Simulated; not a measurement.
C2H3O2S (charge −1): geometry relaxation

The run: geometry relaxation of C2H3O2S, charge −1. Method and program: RKS B3LYP-D4/def2-TZVPPD.

Figures and captions count atoms from 1; the log counts them from 0 in places.

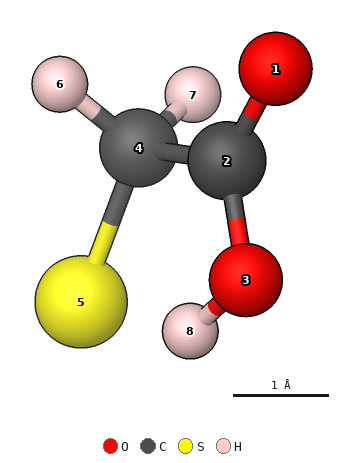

**Figure 1.** The input geometry (ball-and-stick view, seen at a tilt; atoms are numbered from 1 in the order of the input). Bond lengths as drawn: C–C 1.54 Å, C–H 1.11 Å, C–O 1.23 to 1.33 Å, C–S 1.84 Å and H–O 1.06 Å.

Input:
```yaml
crystal:
  periodic: [false, false, false]
  atoms:
    - { symbol: O, position_ang: [-2.13312016, 0.17542434, 0.15331225] }
    - { symbol: C, position_ang: [-0.90775795, 0.24483935, 0.04974616] }
    - { symbol: O, position_ang: [-0.2558075, 1.39342617, -0.10449104] }
    - { symbol: C, position_ang: [0.00825157, -0.98832425, 0.08694916] }
    - { symbol: S, position_ang: [1.78734411, -0.56274797, -0.09248462] }
    - { symbol: H, position_ang: [-0.20637501, -1.51053095, 1.04384604] }
    - { symbol: H, position_ang: [-0.34645288, -1.66771055, -0.71743502] }
    - { symbol: H, position_ang: [0.75212782, 1.06410386, -0.15524294] }
total_charge: -1
basis:
  gaussian: { orbitals: def2-TZVPPD.json }
hamiltonian:
  xc: { name: B3LYP }
  dispersion: d4
relax:
  f_tol: 0.002
  max_steps: 150
```

Machine: 4 threads of Intel Xeon (Granite Rapids), 64 GiB of memory available, shared host.

Launch command:
```bash
dft run input.yaml --threads 4 --pin off --max-ram 10240MiB --backend cpu --events-out ev --progress --plain --runs-dir out
```

Output:
```
The last accepted step is kept in [file] (removed where the run ends without a failure and the disk answers)
Engine: dft, x86_64-unknown-linux-gnu
Functional definition: B3LYP
  parameter a0 = 0.2
  parameter ax = 0.72
  parameter ac = 0.81
  exchange = (1 - a0 - ax)*slater_x + ax*b88_x + a0*exact_x
  correlation = (1 - ac)*vwn_rpa_c + ac*lyp_c
1237 factors; their error is unknown
mean field evaluation 1: about -17054.6062 eV, gradient 4.2e1 eV
mean field evaluation 2: about -17049.2622 eV, gradient 7.1e1 eV
mean field evaluation 4: about -17057.8659 eV, gradient 4.2e0 eV
mean field evaluation 8: about -17057.8975 eV, gradient 1.5e-1 eV
mean field evaluation 16: about -17057.9176 eV, gradient 5.2e-4 eV
mean field -17057.91760055 eV, -626.8669095482 hartree, gradient 2.7e-5 eV, S^2 0.000000; 0 other end points of the search recorded, 0 dependent functions left out
the calculation of the forces begins
reference -17057.91786859 eV, -626.8669193986 hartree; 24, 24 occupied and 232, 232 virtual orbitals, 1237 factors
relax step   1: F+E_penalty+E_count = -17058.22488097 eV  Δ(F+E_penalty+E_count) = +0.000e0 eV  max|allowed force component| = 1.048e0 eV/Å  Δτ_max = 0.0000 Å  (35 SCF iters, accepted)
these checks for a lower state are left out or cut short: starts, cluster_reference, orbital_swaps, neighbouring_geometries, increment
1237 factors; their error is unknown
mean field -17057.94431604 eV, -626.8678913246 hartree, gradient 8.5e-6 eV, S^2 0.000000; 0 other end points of the search recorded, 0 dependent functions left out
the calculation of the forces begins
reference -17057.94458337 eV, -626.8679011489 hartree; 24, 24 occupied and 232, 232 virtual orbitals, 1237 factors
relax step   2: F+E_penalty+E_count = -17058.25213492 eV  Δ(F+E_penalty+E_count) = -2.725e-2 eV  max|allowed force component| = 4.546e-1 eV/Å  Δτ_max = 0.0140 Å  (39 SCF iters, accepted)
these checks for a lower state are left out or cut short: starts, cluster_reference, orbital_swaps, neighbouring_geometries, increment
1237 factors; their error is unknown
mean field evaluation 32: about -17057.9565 eV, gradient 8.5e-3 eV
mean field -17057.95645569 eV, -626.8683374484 hartree, gradient 2.7e-5 eV, S^2 0.000000; 0 other end points of the search recorded, 0 dependent functions left out
the calculation of the forces begins
reference -17057.95672261 eV, -626.8683472574 hartree; 24, 24 occupied and 232, 232 virtual orbitals, 1237 factors
relax step   3: F+E_penalty+E_count = -17058.26406778 eV  Δ(F+E_penalty+E_count) = -1.193e-2 eV  max|allowed force component| = 1.894e-1 eV/Å  Δτ_max = 0.0291 Å  (38 SCF iters, accepted)
these checks for a lower state are left out or cut short: starts, cluster_reference, orbital_swaps, neighbouring_geometries, increment
1237 factors; their error is unknown
mean field -17057.95850119 eV, -626.8684126193 hartree, gradient 2.7e-5 eV, S^2 0.000000; 0 other end points of the search recorded, 0 dependent functions left out
the calculation of the forces begins
reference -17057.95876832 eV, -626.8684224361 hartree; 24, 24 occupied and 232, 232 virtual orbitals, 1237 factors
relax step   4: F+E_penalty+E_count = -17058.26556813 eV  Δ(F+E_penalty+E_count) = -1.500e-3 eV  max|allowed force component| = 1.589e-1 eV/Å  Δτ_max = 0.0193 Å  (38 SCF iters, accepted)
these checks for a lower state are left out or cut short: starts, cluster_reference, orbital_swaps, neighbouring_geometries, increment
1237 factors; their error is unknown
mean field -17057.95884401 eV, -626.8684252175 hartree, gradient 2.7e-5 eV, S^2 0.000000; 0 other end points of the search recorded, 0 dependent functions left out
the calculation of the forces begins
reference -17057.95911116 eV, -626.8684350352 hartree; 24, 24 occupied and 232, 232 virtual orbitals, 1237 factors
relax step   5: F+E_penalty+E_count = -17058.26598419 eV  Δ(F+E_penalty+E_count) = -4.161e-4 eV  max|allowed force component| = 6.895e-2 eV/Å  Δτ_max = 0.0047 Å  (38 SCF iters, accepted)
these checks for a lower state are left out or cut short: starts, cluster_reference, orbital_swaps, neighbouring_geometries, increment
1237 factors; their error is unknown
mean field -17057.95895965 eV, -626.8684294672 hartree, gradient 2.7e-5 eV, S^2 0.000000; 0 other end points of the search recorded, 0 dependent functions left out
the calculation of the forces begins
reference -17057.95922681 eV, -626.8684392851 hartree; 24, 24 occupied and 232, 232 virtual orbitals, 1237 factors
relax step   6: F+E_penalty+E_count = -17058.26609143 eV  Δ(F+E_penalty+E_count) = -1.072e-4 eV  max|allowed force component| = 2.679e-2 eV/Å  Δτ_max = 0.0018 Å  (39 SCF iters, accepted)
these checks for a lower state are left out or cut short: starts, cluster_reference, orbital_swaps, neighbouring_geometries, increment
1237 factors; their error is unknown
mean field -17057.95898008 eV, -626.8684302182 hartree, gradient 2.7e-5 eV, S^2 0.000000; 0 other end points of the search recorded, 0 dependent functions left out
the calculation of the forces begins
reference -17057.95924725 eV, -626.8684400366 hartree; 24, 24 occupied and 232, 232 virtual orbitals, 1237 factors
relax step   7: F+E_penalty+E_count = -17058.26610649 eV  Δ(F+E_penalty+E_count) = -1.506e-5 eV  max|allowed force component| = 1.097e-2 eV/Å  Δτ_max = 0.0011 Å  (39 SCF iters, accepted)
these checks for a lower state are left out or cut short: starts, cluster_reference, orbital_swaps, neighbouring_geometries, increment
1237 factors; their error is unknown
mean field evaluation 64: about -17057.9349 eV, gradient 2.4e-4 eV
mean field -17057.95896890 eV, -626.8684298071 hartree, gradient 2.7e-5 eV, S^2 0.000000; 0 other end points of the search recorded, 0 dependent functions left out
the calculation of the forces begins
reference -17057.95923605 eV, -626.8684396248 hartree; 24, 24 occupied and 232, 232 virtual orbitals, 1237 factors
relax step   8: F+E_penalty+E_count = -17058.26610127 eV  Δ(F+E_penalty+E_count) = +5.221e-6 eV  max|allowed force component| = 1.381e-2 eV/Å  Δτ_max = 0.0016 Å  (39 SCF iters, rejected (line search))
these checks for a lower state are left out or cut short: starts, cluster_reference, orbital_swaps, neighbouring_geometries, increment
1237 factors; their error is unknown
mean field -17057.95897930 eV, -626.8684301894 hartree, gradient 2.7e-5 eV, S^2 0.000000; 0 other end points of the search recorded, 0 dependent functions left out
the calculation of the forces begins
reference -17057.95924646 eV, -626.8684400074 hartree; 24, 24 occupied and 232, 232 virtual orbitals, 1237 factors
relax step   9: F+E_penalty+E_count = -17058.26611343 eV  Δ(F+E_penalty+E_count) = -6.940e-6 eV  max|allowed force component| = 7.993e-4 eV/Å  Δτ_max = 0.0008 Å  (39 SCF iters, accepted)
1237 factors; their error is unknown
mean field evaluation 96: about -17057.9590 eV, gradient 4.2e-3 eV
```

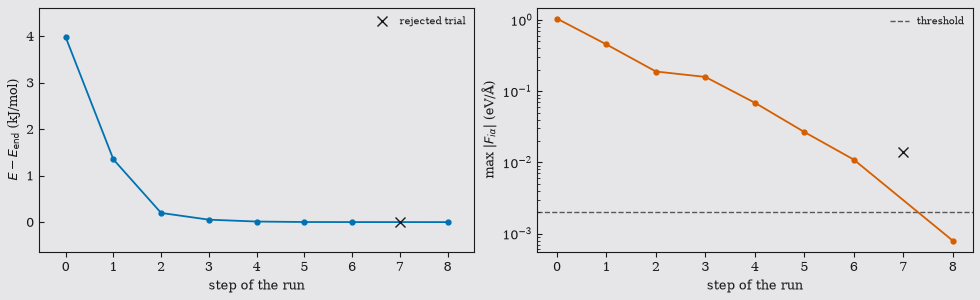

**Figure 2.** Progress of the relaxation, step by step (the first geometry is step 0 here and step 1 in the log).

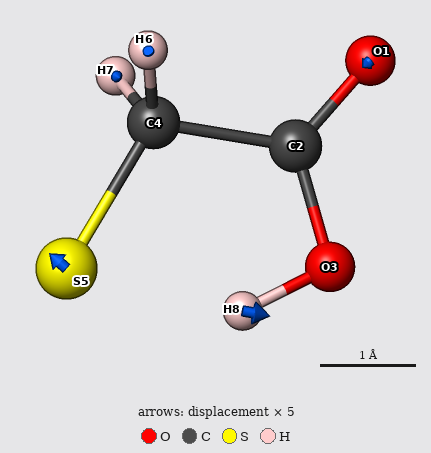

**Figure 3.** The starting structure with the displacements as blue arrows, magnified 5 times (ball-and-stick view, seen at a tilt). The two geometries are laid on each other by the best rigid fit. The largest move after the best rigid fit is that of H8, 0.061 Å. Largest moves by element: H 0.061 Å, S 0.049 Å, O 0.024 Å, C 0.013 Å. Distances before and after: O3–H8 1.062 → 1.017 Å, C4–H6 1.111 → 1.093 Å, O1–C2 1.232 → 1.216 Å, C4–S5 1.838 → 1.830 Å. Over 8 geometry steps the energy falls by 3.98 kJ/mol. The largest force component goes from 1 to 0.0008 eV/Å. The line search rejected the trial step at point 7 (counted from 0) and went back. (Atoms are counted from 1 in the order of the input.)

```
mean field -17057.95897930 eV, -626.8684301894 hartree, gradient 2.7e-5 eV, S^2 0.000000; 1 other end points of the search recorded, 0 dependent functions left out
the calculation of the forces begins
reference -17057.95924646 eV, -626.8684400074 hartree; 24, 24 occupied and 232, 232 virtual orbitals, 1237 factors
Total energy: -17058.26638059 eV, -626.8797269785 hartree
Atom 0 at    -2.109257     0.173718     0.151613 Å, force    -0.000799     0.000041     0.000131 eV/Å
Atom 1 at    -0.898733     0.235392     0.049897 Å, force     0.000609     0.000245    -0.000187 eV/Å
Atom 2 at    -0.260105     1.390017    -0.103880 Å, force    -0.000126    -0.000073     0.000012 eV/Å
Atom 3 at     0.010374    -0.993302     0.087238 Å, force     0.000539    -0.000302    -0.000011 eV/Å
Atom 4 at     1.791168    -0.611596    -0.088394 Å, force    -0.000118     0.000005     0.000029 eV/Å
Atom 5 at    -0.207127    -1.502519     1.029700 Å, force    -0.000054     0.000103    -0.000057 eV/Å
Atom 6 at    -0.345033    -1.657260    -0.705029 Å, force    -0.000084     0.000055     0.000032 eV/Å
Atom 7 at     0.716923     1.114031    -0.156945 Å, force     0.000034    -0.000073     0.000051 eV/Å
Dipole moment:    -0.351380     0.001011     0.027849 e Å
```

Trajectory as extended XYZ (Å, eV, eV/Å), 9 frames, from step=1 to step=9:
```
8
Properties=species:S:1:pos:R:3:forces:R:3 step=1 energy=-17058.22488
O    -2.1331    0.1754    0.1533    1.0479   0.0912  -0.0914
C    -0.9078    0.2448    0.0497   -0.6511   0.1220   0.0410
O    -0.2558    1.3934   -0.1045    0.3362  -0.5585   0.0230
C     0.0083   -0.9883    0.0869   -0.2545  -0.4421   0.0597
S     1.7873   -0.5627   -0.0925   -0.1648  -0.1101   0.0229
H    -0.2064   -1.5105    1.0438    0.1201   0.2674  -0.4755
H    -0.3465   -1.6677   -0.7174    0.1895   0.3452   0.3962
H     0.7521    1.0641   -0.1552   -0.6232   0.2849   0.0241
8
Properties=species:S:1:pos:R:3:forces:R:3 step=2 energy=-17058.25213
O    -2.1193    0.1741    0.1523    0.2696   0.0446  -0.0253
C    -0.9043    0.2430    0.0497   -0.2087  -0.0304   0.0190
O    -0.2581    1.3893   -0.1040    0.3830  -0.2503  -0.0080
C     0.0064   -0.9898    0.0872   -0.0615  -0.1321   0.0168
S     1.7825   -0.5738   -0.0911   -0.0300  -0.0882   0.0103
H    -0.2057   -1.5053    1.0337    0.0407   0.0968  -0.1451
H    -0.3442   -1.6608   -0.7086    0.0616   0.1203   0.1176
H     0.7409    1.0718   -0.1550   -0.4546   0.2393   0.0148
8
Properties=species:S:1:pos:R:3:forces:R:3 step=3 energy=-17058.26407
O    -2.1104    0.1730    0.1518   -0.0639   0.0497   0.0001
C    -0.9003    0.2404    0.0495   -0.0163  -0.1894   0.0198
O    -0.2576    1.3873   -0.1038    0.0494   0.0665  -0.0105
C     0.0080   -0.9914    0.0872    0.0406   0.0749  -0.0104
S     1.7860   -0.5981   -0.0892    0.0368  -0.0376   0.0004
H    -0.2049   -1.5001    1.0284   -0.0202  -0.0263   0.0551
H    -0.3427   -1.6548   -0.7045   -0.0281  -0.0355  -0.0458
H     0.7201    1.0922   -0.1552    0.0016   0.0976  -0.0086
8
Properties=species:S:1:pos:R:3:forces:R:3 step=4 energy=-17058.26557
O    -2.1091    0.1704    0.1518   -0.0423   0.0482   0.0009
C    -0.8992    0.2386    0.0498    0.0169  -0.1589   0.0075
O    -0.2617    1.3910   -0.1040    0.0850   0.0358  -0.0078
C     0.0102   -0.9923    0.0872    0.0237   0.0568  -0.0052
S     1.7920   -0.6150   -0.0882   -0.0139   0.0322  -0.0015
H    -0.2063   -1.5004    1.0288   -0.0157  -0.0188   0.0352
H    -0.3442   -1.6550   -0.7046   -0.0211  -0.0236  -0.0284
H     0.7165    1.1111   -0.1565   -0.0327   0.0283  -0.0007
8
Properties=species:S:1:pos:R:3:forces:R:3 step=5 energy=-17058.26598
O    -2.1088    0.1723    0.1519    0.0173   0.0311  -0.0078
C    -0.8983    0.2361    0.0494   -0.0022  -0.0558   0.0162
O    -0.2590    1.3902   -0.1036   -0.0689   0.0238  -0.0012
C     0.0102   -0.9943    0.0873    0.0029   0.0308  -0.0066
S     1.7910   -0.6114   -0.0883    0.0009  -0.0104   0.0004
H    -0.2078   -1.5025    1.0305    0.0017   0.0015  -0.0105
H    -0.3457   -1.6576   -0.7056    0.0042   0.0016   0.0095
H     0.7166    1.1157   -0.1573    0.0441  -0.0226   0.0000
8
Properties=species:S:1:pos:R:3:forces:R:3 step=6 energy=-17058.26609
O    -2.1094    0.1730    0.1514    0.0057   0.0130   0.0038
C    -0.8988    0.2358    0.0504    0.0065  -0.0268  -0.0144
O    -0.2599    1.3899   -0.1044   -0.0107   0.0107   0.0065
C     0.0104   -0.9935    0.0873   -0.0016   0.0110   0.0045
S     1.7913   -0.6113   -0.0886   -0.0038  -0.0026   0.0012
H    -0.2073   -1.5025    1.0300    0.0024  -0.0014  -0.0043
H    -0.3454   -1.6571   -0.7053    0.0018   0.0019   0.0042
H     0.7173    1.1142   -0.1566   -0.0002  -0.0058  -0.0016
8
Properties=species:S:1:pos:R:3:forces:R:3 step=7 energy=-17058.26611
O    -2.1092    0.1741    0.1516    0.0016  -0.0021   0.0001
C    -0.8986    0.2356    0.0499   -0.0072   0.0026   0.0007
O    -0.2602    1.3905   -0.1040    0.0018  -0.0110   0.0009
C     0.0103   -0.9934    0.0873    0.0017   0.0010  -0.0009
S     1.7910   -0.6116   -0.0883    0.0021   0.0001  -0.0002
H    -0.2070   -1.5032    1.0294   -0.0013   0.0041   0.0037
H    -0.3449   -1.6577   -0.7047   -0.0012   0.0030  -0.0038
H     0.7167    1.1142   -0.1570    0.0025   0.0023  -0.0005
8
Properties=species:S:1:pos:R:3:forces:R:3 step=8 energy=-17058.26610 accepted=F
O    -2.1095    0.1734    0.1517   -0.0015  -0.0010   0.0009
C    -0.8990    0.2351    0.0500    0.0114   0.0013  -0.0032
O    -0.2601    1.3894   -0.1038    0.0000   0.0138  -0.0011
C     0.0107   -0.9930    0.0872   -0.0081  -0.0051   0.0019
S     1.7915   -0.6118   -0.0884   -0.0029   0.0018   0.0001
H    -0.2073   -1.5017    1.0297    0.0025  -0.0052  -0.0002
H    -0.3451   -1.6566   -0.7052    0.0017  -0.0042   0.0008
H     0.7170    1.1137   -0.1570   -0.0032  -0.0014   0.0007
8
Properties=species:S:1:pos:R:3:forces:R:3 step=9 energy=-17058.26611
O    -2.1093    0.1737    0.1516   -0.0008   0.0000   0.0001
C    -0.8987    0.2354    0.0499    0.0006   0.0002  -0.0002
O    -0.2601    1.3900   -0.1039   -0.0001  -0.0001   0.0000
C     0.0104   -0.9933    0.0872    0.0005  -0.0003   0.0000
S     1.7912   -0.6116   -0.0884   -0.0001   0.0000   0.0000
H    -0.2071   -1.5025    1.0297   -0.0001   0.0001  -0.0001
H    -0.3450   -1.6573   -0.7050   -0.0001   0.0001   0.0000
H     0.7169    1.1140   -0.1569    0.0000  -0.0001   0.0001
```

Summary:

```json
{"quantity": "outcome", "value": "converged"}
{"quantity": "total energy", "value": "−17058.2664 eV"}
{"quantity": "mean-field energy", "value": "−17057.9592 eV"}
{"quantity": "SCF solution under orbital rotations", "value": "stable"}
{"quantity": "largest force (length of the vector) at the end", "value": "0.001 eV/Å"}
{"quantity": "wall time", "value": "24 s (CPU time 91 s)"}
{"quantity": "peak memory", "value": "0.79 GiB"}
```
